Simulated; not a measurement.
# 6 H2O + 1 Li + 1 Cl in a periodic box: molecular dynamics, part 2 of 3

The plan is to see how the packed molecules move, order and perhaps react. The start is relaxed first. Runs: 300 steps of 0.5 fs under a Langevin thermostat at 350 K; 400 steps of 0.5 fs under a Langevin thermostat at 350 K. The molecules were packed at random to 1.014 g/cm³.

DFT PBEsol, plane waves, PAW, scalar-relativistic, no spin polarisation. The steps go on from the part before.

## 6. The trajectory

One step in 22; energies are changes from step 0; msd is the mean square displacement from the start, the centre of mass held:

```
time (fs)  T (K)  potential energy change (meV/atom)  msd H (Å²)  msd Li (Å²)  msd O (Å²)  msd Cl (Å²)
      0.0    332                                 0.0       0.000        0.000       0.000        0.000
     11.0    186                                16.7       0.029        0.000       0.004        0.006
     22.0    208                                20.7       0.048        0.004       0.010        0.021
     33.0    194                                25.1       0.048        0.005       0.018        0.032
     44.0    192                                26.5       0.054        0.012       0.031        0.036
     55.0    254                                27.1       0.089        0.026       0.040        0.039
     66.0    238                                33.9       0.135        0.041       0.052        0.044
     77.0    245                                37.3       0.170        0.061       0.060        0.049
     88.0    331                                36.1       0.177        0.119       0.065        0.054
     99.0    326                                40.7       0.197        0.151       0.067        0.052
    110.0    392                                42.3       0.217        0.171       0.069        0.056
    121.0    365                                46.2       0.189        0.173       0.083        0.068
    132.0    395                                45.9       0.153        0.199       0.110        0.076
    143.0    538                                54.4       0.136        0.216       0.149        0.083
    150.0    355                                65.1       0.191        0.229       0.170        0.079
```

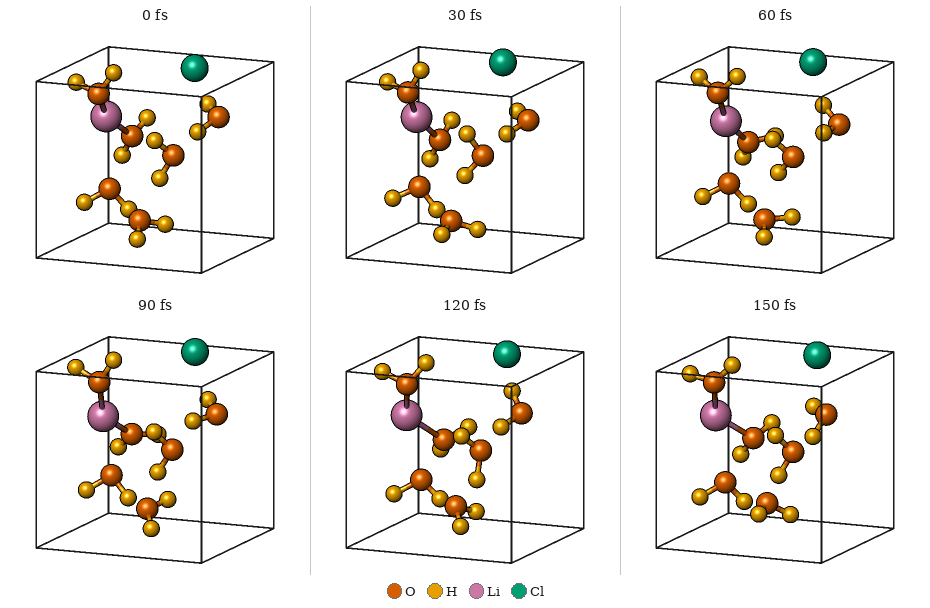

The system at six times, viewed slightly off an axis. Each atom of the cell is drawn once. Atoms are followed across the cell's faces. Sticks are the contacts of the first frame, kept unless stretched by 40 %.

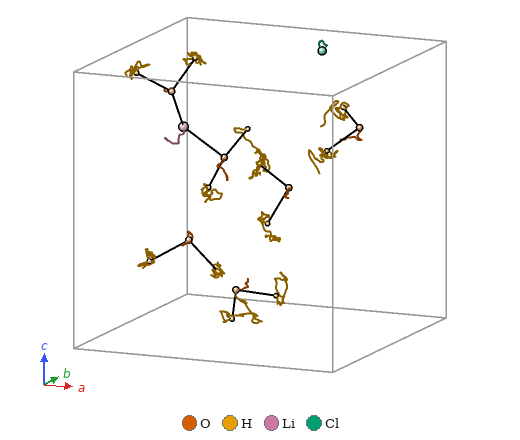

The track of every atom over the whole run, drawn from its starting place (pale balls).

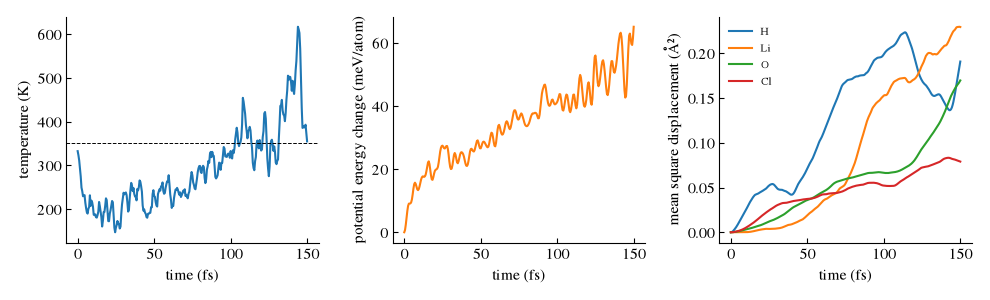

Traces against time; each panel has its own scale. The dashed line is the set temperature.

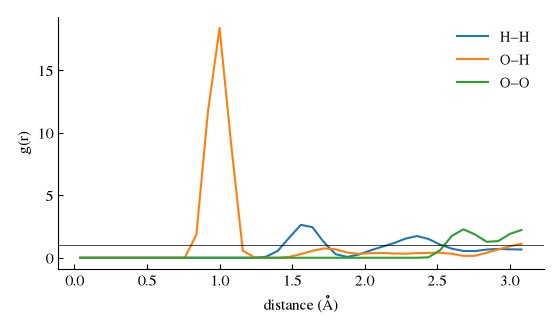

Pair distribution functions over the second half of the run, in bins of 0.08 Å, lightly smoothed, out to 3.1 Å.

First peaks of g(r) (not always the tallest), and, where a minimum follows, the mean number of second-named atoms round a first-named one up to the next minimum:

```
pair  peak (Å)  height  minimum (Å)  neighbours
 H–H      1.56     2.6         1.88         1.0
 O–H      1.00    18.4         1.32         2.0
 O–O      2.68     2.3            -           -
```

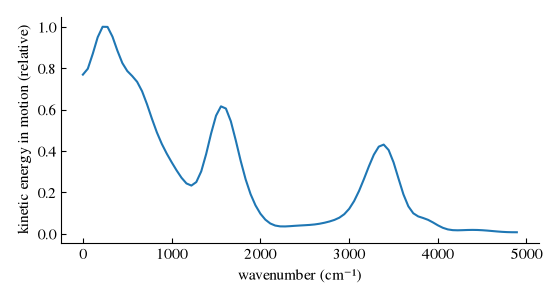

Power spectrum of the mass-weighted velocities; a run of 150 fs resolves no finer than about 440 cm⁻¹.

Maxima of the velocity power spectrum (cm⁻¹, relative height; resolution about 440 cm⁻¹): 220 (100), 1560 (62), 3390 (43).

## 7. Frames from the trajectory

Positions (Å) and forces (eV/Å):

```xyz
20
Lattice="6.269 0.000 0.000 0.000 6.269 0.000 0.000 0.000 6.269" Properties=species:S:1:pos:R:3:forces:R:3 pbc="T T T" time_fs=30.0 T=237 dE=0.4145
O     4.746    0.600    3.788   -0.158   -0.579    2.366
H     4.137    0.433    3.063   -0.520   -0.003   -0.472
H     4.369    0.085    4.628    0.419    0.724   -1.707
O     1.271    4.813    3.221    0.189    0.707    0.349
H     1.367    5.626    3.765    0.070   -0.296   -0.222
H     0.745    5.146    2.438   -0.128    0.080   -0.177
O    -0.023    5.988    1.205    0.141   -0.400   -0.806
H     0.608    6.051    0.440   -0.468    0.030    0.572
H    -0.820    5.504    0.830    0.295    0.370    0.129
O     3.179    1.423    1.169   -0.350   -0.133    0.413
H     4.011    1.821    0.863    0.017    0.079   -0.041
H     3.244    0.465    0.887    0.125    0.200   -0.167
O     5.408    3.014    4.627   -0.082   -0.031   -0.013
H     4.705    3.683    4.756   -0.045    0.232    0.346
H     4.957    2.194    4.264    0.204   -0.372   -0.160
O     1.341    1.894    5.485   -0.579    0.233    0.100
H     0.428    2.200    5.723    0.184   -0.424    0.033
H     1.856    1.828    6.330    0.512    0.042    0.034
Li    1.012    3.376    4.289    0.006   -0.245   -0.100
Cl    3.541    5.084   -0.152    0.168   -0.213   -0.476
20
Lattice="6.269 0.000 0.000 0.000 6.269 0.000 0.000 0.000 6.269" Properties=species:S:1:pos:R:3:forces:R:3 pbc="T T T" time_fs=60.0 T=258 dE=0.5668
O     4.769    0.559    3.751   -1.125   -0.484    0.912
H     4.098    0.824    3.086    0.147   -0.023   -0.088
H     4.230    0.022    4.436    0.812    0.455   -0.583
O     1.216    4.801    3.132    0.527    0.218    0.078
H     2.006    5.325    3.323    0.324   -0.052    0.253
H     0.757    5.385    2.457   -0.664   -0.414   -0.169
O    -0.088    6.098    1.298   -0.051    0.346   -1.047
H     0.517    6.396    0.566   -0.543   -0.433    0.389
H    -0.894    5.674    0.850    0.701    0.183    0.237
O     3.259    1.528    1.206    0.861   -0.664   -0.267
H     4.056    2.100    1.250   -0.449    0.052   -0.053
H     3.622    0.674    0.784   -0.543    0.400    0.369
O     5.420    3.059    4.467   -0.318    0.897    0.915
H     4.658    3.434    5.012    0.849    0.033   -0.537
H     5.258    2.104    4.348   -0.634   -1.015   -0.323
O     1.374    1.799    5.492    0.246   -0.004   -0.447
H     0.547    2.070    5.928    0.165    0.065    0.283
H     2.125    1.748    6.148   -0.326    0.273    0.284
Li    1.028    3.285    4.163   -0.214    0.096    0.111
Cl    3.569    5.039   -0.132    0.235    0.071   -0.316
20
Lattice="6.269 0.000 0.000 0.000 6.269 0.000 0.000 0.000 6.269" Properties=species:S:1:pos:R:3:forces:R:3 pbc="T T T" time_fs=90.0 T=274 dE=0.8786
O     4.771    0.487    3.671   -1.043   -0.385    0.075
H     4.221    0.484    2.828    0.504    0.072    1.139
H     4.334   -0.098    4.378    0.178    0.482   -0.813
O     1.383    4.718    3.099   -0.658   -2.244    1.189
H     2.147    5.246    3.048    1.633    1.319   -0.190
H     0.717    5.071    2.519   -1.065    1.187   -1.226
O    -0.059    6.251    1.209    0.025   -0.512   -1.301
H     0.608    6.181    0.479    0.051    0.186    0.515
H    -0.843    5.870    0.695    0.112   -0.042    0.648
O     3.351    1.561    1.236   -1.725   -0.595    0.743
H     3.762    2.405    1.437    0.867    0.179   -0.514
H     3.802    0.876    0.704    0.596    0.239   -0.255
O     5.372    2.970    4.491   -1.257    0.872    0.393
H     4.722    3.703    4.810    0.983   -1.107   -0.126
H     4.840    2.124    4.370    0.537    0.242   -0.318
O     1.417    1.818    5.521   -1.012    0.110    1.760
H     0.501    1.874    5.951    1.143   -0.003   -0.957
H     1.991    1.745    6.363    0.029    0.233   -1.071
Li    0.965    3.187    3.997   -0.186   -0.425    0.666
Cl    3.641    5.035   -0.120    0.289    0.189   -0.359
20
Lattice="6.269 0.000 0.000 0.000 6.269 0.000 0.000 0.000 6.269" Properties=species:S:1:pos:R:3:forces:R:3 pbc="T T T" time_fs=120.0 T=334 dE=0.9342
O     4.734    0.446    3.643   -0.126   -0.197   -1.332
H     4.677    0.221    2.648   -0.047    0.228    2.207
H     4.285   -0.208    4.247    0.241    0.009   -0.504
O     1.460    4.724    2.904    1.026   -1.609    1.564
H     2.198    5.181    3.333    0.258   -0.064    0.230
H     1.036    5.410    2.401   -1.401    0.888   -1.240
O     0.040    6.004    1.106   -3.594   -0.697    1.052
H     0.694    6.131    0.463    1.833    0.394   -2.072
H    -0.817    5.601    0.613    1.667    0.535    0.752
O     3.270    1.622    1.301    0.150    0.570   -0.608
H     3.672    2.464    0.986   -0.101   -0.020    0.418
H     3.744    0.951    0.763   -0.261   -0.300   -0.049
O     5.221    2.856    4.534    0.469   -0.161   -0.033
H     4.654    3.337    5.182   -0.247    0.293   -0.248
H     4.813    2.016    4.179   -0.175   -0.195    0.056
O     1.302    1.888    5.418   -0.103    0.401    1.321
H     0.366    1.899    5.788    1.082    0.019   -0.379
H     1.921    2.122    6.189   -0.743   -0.656   -0.743
Li    0.765    3.076    4.036    0.045    0.541   -0.316
Cl    3.755    4.946   -0.173    0.029    0.019   -0.075
20
Lattice="6.269 0.000 0.000 0.000 6.269 0.000 0.000 0.000 6.269" Properties=species:S:1:pos:R:3:forces:R:3 pbc="T T T" time_fs=150.0 T=355 dE=1.3022
O     4.887    0.292    3.638   -0.479   -0.729   -0.026
H     4.411    0.133    2.798    0.377   -0.048    0.221
H     4.500   -0.354    4.318    0.195    0.696   -0.253
O     1.529    4.522    3.009    0.314   -0.619    0.368
H     1.882    5.313    3.425    0.121    0.429    0.252
H     0.911    4.831    2.321   -0.471    0.809   -1.039
O    -0.051    5.692    1.067    0.047   -0.570    0.315
H     0.511    6.062    0.365    0.003   -0.034   -0.143
H    -0.756    5.115    0.603    0.423    0.795    0.171
O     3.246    1.784    1.376   -0.585    1.836    0.144
H     3.852    2.429    0.901   -0.539   -1.303    0.224
H     3.337    0.852    1.188    0.858   -0.668   -0.967
O     5.100    2.679    4.515   -0.321    0.583   -0.780
H     4.329    3.348    4.608    1.109   -1.210   -0.038
H     4.951    1.864    3.885   -0.569    0.629    1.210
O     1.148    1.981    5.452    3.165   -0.223   -0.373
H     0.224    2.022    5.674   -1.163   -0.064    1.129
H     1.893    1.854    6.157   -1.939    0.503   -0.631
Li    0.638    3.300    3.976   -0.081   -0.634    0.724
Cl    3.804    4.850   -0.186   -0.465   -0.180   -0.508
```

On run 1: Against a set 350 K the second half averages 362 K, going from 277 to 355 K over that half. Over the second half H atoms stand 0.4 Å (root mean square) from where they began, and the farthest move is 1.1 Å.

## 8. Run 2

400 steps of 0.5 fs under a Langevin thermostat at 350 K, starting from the last frame of an earlier run, with new velocities.

Contents of input.yaml:

```yaml
crystal:
  lattice:
    - [6.269221, 0.0, 0.0]
    - [0.0, 6.269221, 0.0]
    - [0.0, 0.0, 6.269221]
  atoms:
    - { symbol: O, position: [0.77956752, 0.04657169, 0.58032203] }
    - { symbol: H, position: [0.70363395, 0.02126152, 0.44629719] }
    - { symbol: H, position: [0.71784269, -0.05646565, 0.68870626] }
    - { symbol: O, position: [0.24389283, 0.72135189, 0.47989603] }
    - { symbol: H, position: [0.30020216, 0.84748483, 0.54638307] }
    - { symbol: H, position: [0.14531581, 0.77065881, 0.37015663] }
    - { symbol: O, position: [-0.00807834, 0.90792602, 0.17011104] }
    - { symbol: H, position: [0.08149473, 0.96695011, 0.05824961] }
    - { symbol: H, position: [-0.1206287, 0.81583275, 0.09623337] }
    - { symbol: O, position: [0.51778188, 0.28461651, 0.21952304] }
    - { symbol: H, position: [0.61450575, 0.3874617, 0.14367542] }
    - { symbol: H, position: [0.53227528, 0.13583892, 0.18947915] }
    - { symbol: O, position: [0.81343031, 0.42740029, 0.72013029] }
    - { symbol: H, position: [0.6904685, 0.53409268, 0.73505887] }
    - { symbol: H, position: [0.78978939, 0.29731393, 0.61966617] }
    - { symbol: O, position: [0.18306447, 0.31604561, 0.86960007] }
    - { symbol: H, position: [0.03578055, 0.3224853, 0.90501763] }
    - { symbol: H, position: [0.30197781, 0.29572587, 0.98203589] }
    - { symbol: Li, position: [0.10182796, 0.52633683, 0.63413316] }
    - { symbol: Cl, position: [0.60676292, 0.77356234, -0.02959912] }
basis:
  ecutwfc: 420.0
kpoints:
  mp_grid: { grid: [1, 1, 1] }
hamiltonian:
  xc: pbesol
scf:
  occupations: { method: fermi_dirac, width: 0.05 }
  lower_state_search: "off"
md:
  timestep: 0.5
  n_steps: 400
  ensemble: nvt_langevin
  temperature: 350.0
  initial_velocities: maxwell_boltzmann
  seed: 984941
  friction: 0.02
```

Launch:

```console
$ dft run input.yaml --threads 1 --pin off --max-ram 3072MiB --backend cpu --events-out ev --progress --plain --runs-dir out
```

The log of the run, shortened:

```text
Warning: md: disabling space-group detection — thermal motion breaks the input geometry's symmetry, so no spatial operation reduces the k-mesh or symmetrises the density; time reversal is kept, so that k and −k are solved as one point where they differ and the mesh holds both, and exact [...]
Warning: RAYON_NUM_THREADS=1 ignored (pool sized by the plan → 1); use --threads N
[...]
Pseudopotentials: kind: paw
Pseudopotential: O, paw, valence charge 6, recommended cutoff 420 eV (normal), O.paw
Pseudopotential: H, paw, valence charge 1, recommended cutoff 420 eV (normal), H.paw
[...]
md step     3: t =     1.50 fs  T =   300.5 K  F+E_penalty+E_count = -4821.59137906 eV  E_kin = 0.776915 eV  (7 SCF iters)
[...]
md step     6: t =     3.00 fs  T =   409.1 K  F+E_penalty+E_count = -4821.93018918 eV  E_kin = 1.057534 eV  (6 SCF iters)
[...]
md step     9: t =     4.50 fs  T =   434.5 K  F+E_penalty+E_count = -4822.02379372 eV  E_kin = 1.123153 eV  (6 SCF iters)
[...]
md step    12: t =     6.00 fs  T =   407.9 K  F+E_penalty+E_count = -4821.89560284 eV  E_kin = 1.054430 eV  (6 SCF iters)
md step    13: t =     6.50 fs  T =   403.5 K  F+E_penalty+E_count = -4821.90033685 eV  E_kin = 1.043167 eV  (6 SCF iters)
```

## 9. The output, continued: dynamics from the last frame of the run before

Output, continued, shortened:

```text
md step    14: t =     7.00 fs  T =   406.2 K  F+E_penalty+E_count = -4821.92977243 eV  E_kin = 1.049999 eV  (6 SCF iters)
[...]
md step    30: t =    15.00 fs  T =   377.7 K  F+E_penalty+E_count = -4821.92093447 eV  E_kin = 0.976405 eV  (7 SCF iters)
[...]
md step    46: t =    23.00 fs  T =   310.7 K  F+E_penalty+E_count = -4821.85726017 eV  E_kin = 0.803239 eV  (6 SCF iters)
[...]
  atom   3  H      0.38879566     0.00331614    -0.17774940
  atom   4  O      0.73303388    -0.84558444     1.91611430
  atom   5  H     -0.54442166    -0.10365241    -0.24943653
  atom   6  H     -0.21445280     0.53093433    -1.39349777
  atom   7  O      1.14887616     0.92423843    -0.70089347
  atom   8  H     -0.79670088    -0.52444968     0.79485569
[...]
--- MD trajectory: 400 steps, t = 0.0 → 200.0 fs ---
  final state: T = 272.0 K   F+E_penalty+E_count = -4822.50271655 eV   E_kin = 0.703220 eV
```

It took 6.4 min on 1 thread of Arm Neoverse V2, shared host; peak memory 0.34 GiB.

## 10. Frames and traces

One step in 21; energies are changes from step 0; msd is the mean square displacement from the start, the centre of mass held:

```
time (fs)  T (K)  potential energy change (meV/atom)  msd H (Å²)  msd O (Å²)  msd Li (Å²)  msd Cl (Å²)
      0.0    332                                 0.0       0.000       0.000        0.000        0.000
     10.5    288                                 1.7       0.074       0.004        0.010        0.002
     21.0    299                                -6.0       0.107       0.011        0.020        0.011
     31.5    378                               -10.2       0.167       0.017        0.031        0.016
     42.0    342                               -21.3       0.191       0.022        0.019        0.015
     52.5    294                               -27.8       0.212       0.034        0.004        0.015
     63.0    274                               -34.6       0.257       0.046        0.025        0.015
     73.5    293                               -37.3       0.268       0.062        0.094        0.011
     84.0    322                               -33.0       0.263       0.082        0.171        0.006
     94.5    288                               -27.9       0.291       0.095        0.207        0.003
    105.0    425                               -35.7       0.284       0.097        0.167        0.003
    115.5    241                               -26.6       0.340       0.109        0.134        0.010
    126.0    334                               -34.3       0.310       0.130        0.154        0.023
    136.5    340                               -26.3       0.255       0.140        0.208        0.038
    147.0    310                               -35.2       0.253       0.147        0.225        0.044
    157.5    244                               -27.0       0.290       0.154        0.143        0.043
    168.0    248                               -35.1       0.279       0.162        0.086        0.030
    178.5    321                               -42.9       0.237       0.160        0.064        0.014
    189.0    247                               -42.0       0.216       0.177        0.084        0.007
    199.5    258                               -37.8       0.251       0.194        0.117        0.006
    200.0    272                               -39.3       0.253       0.195        0.118        0.006
```

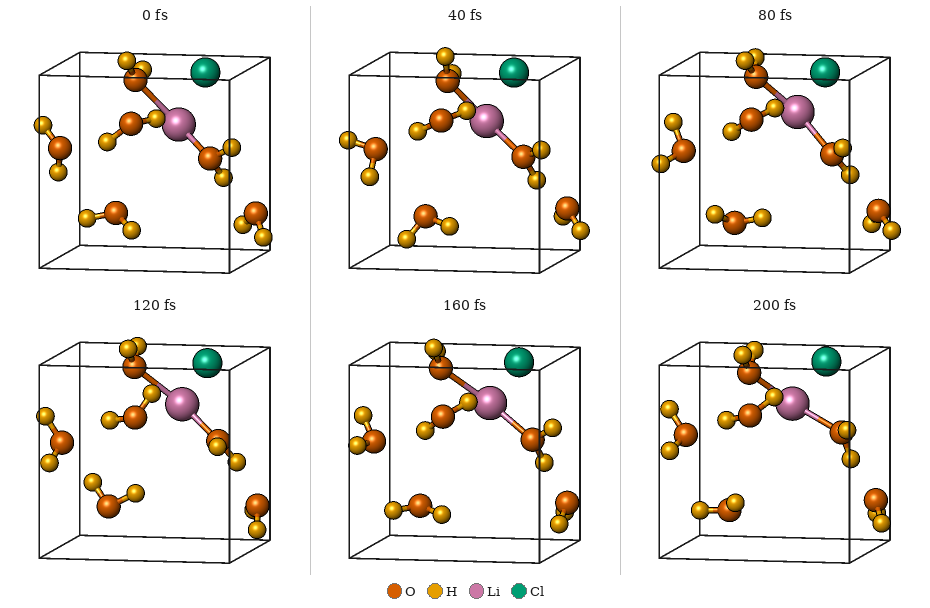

The system at six times, viewed slightly off an axis. Each atom of the cell is drawn once. Atoms are followed across the cell's faces. Sticks are the contacts of the first frame, kept unless stretched by 40 %.

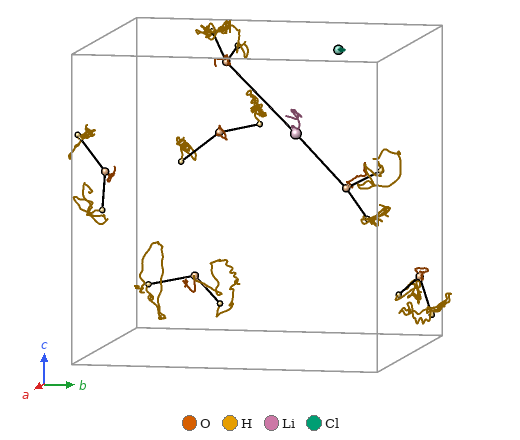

The track of every atom over the whole run, drawn from its starting place (pale balls).

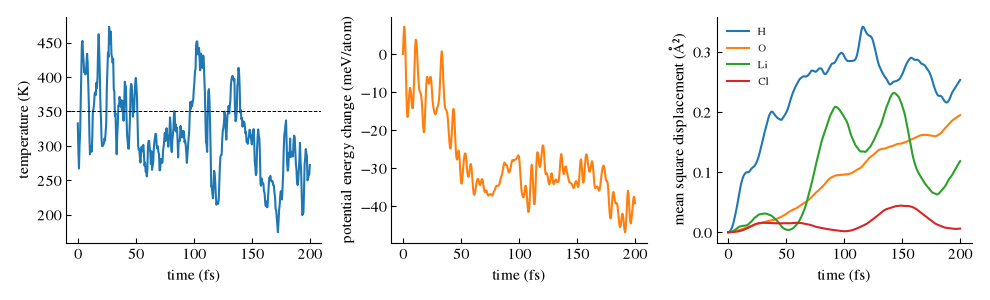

Traces against time; each panel has its own scale. The dashed line is the set temperature.

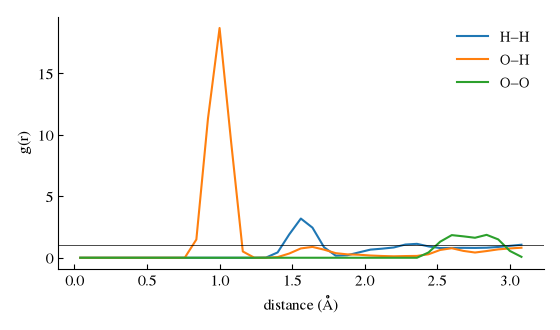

Pair distribution functions over the second half of the run, in bins of 0.08 Å, lightly smoothed, out to 3.1 Å.

First peaks of g(r) (not always the tallest), and, where a minimum follows, the mean number of second-named atoms round a first-named one up to the next minimum:

```
pair  peak (Å)  height  minimum (Å)  neighbours
 H–H      1.56     3.2         1.80         1.0
 O–H      1.00    18.7         1.24         2.0
 O–O      2.60     1.8            -           -
```

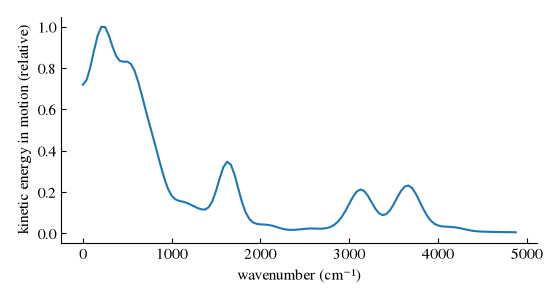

Power spectrum of the mass-weighted velocities; a run of 200 fs resolves no finer than about 330 cm⁻¹.

Maxima of the velocity power spectrum (cm⁻¹, relative height; resolution about 330 cm⁻¹): 210 (100), 500 (83), 1630 (35).

[end of part 2 of 3]
